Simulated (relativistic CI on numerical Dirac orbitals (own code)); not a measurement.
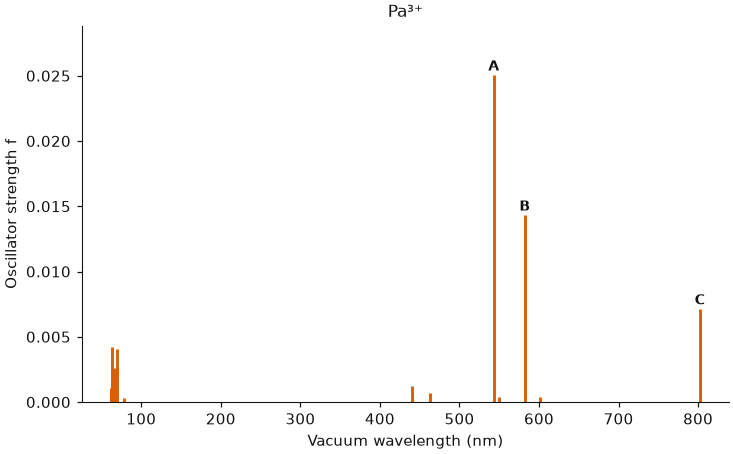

The plot shows absorption lines from the lowest level (oscillator strengths f) for Pa³⁺ (protactinium, Z = 91). Computed by Dirac CI, KLI exchange-only orbitals, Breit term, model QED, valence Slater integrals scaled by 0.85, a P86 correlation estimate for each configuration (in-house radial CI code).

Levels without a good LS label are named by their open jj subshells in square brackets.

> Assign the lettered lines.

A: 5f 6p⁶ 6d ³G°₃ ← 5f² 6p⁶ ³H₄, 543.1 nm, f = 0.025; B: 5f 6p⁶ 6d ³F°₃ ← 5f² 6p⁶ ³H₄, 582.3 nm, f = 0.014; C: 5f 6p⁶ 6d [5f₅/₂ 6d₃/₂] J = 4 ← 5f² 6p⁶ ³H₄, 802.0 nm, f = 0.0071. The strongest, A, lies in the visible region.

Caveat: near-neutral ion: configurations can be misplaced by up to about 10000 cm⁻¹, over 20000 where the f count changes; rates and lifetimes follow the computed energies and can be off by orders of magnitude; the fine structure of a weakly bound d or f electron outside closed shells is too small or inverted; only a limited list of configurations is included, so lower levels can be missing; only lines among the lowest 200 of 815 levels are drawn, so those from 5f² 6p⁵ 6d are incomplete.

The run behind this needed 2.9 s (wall time) on one thread (processor not recorded).
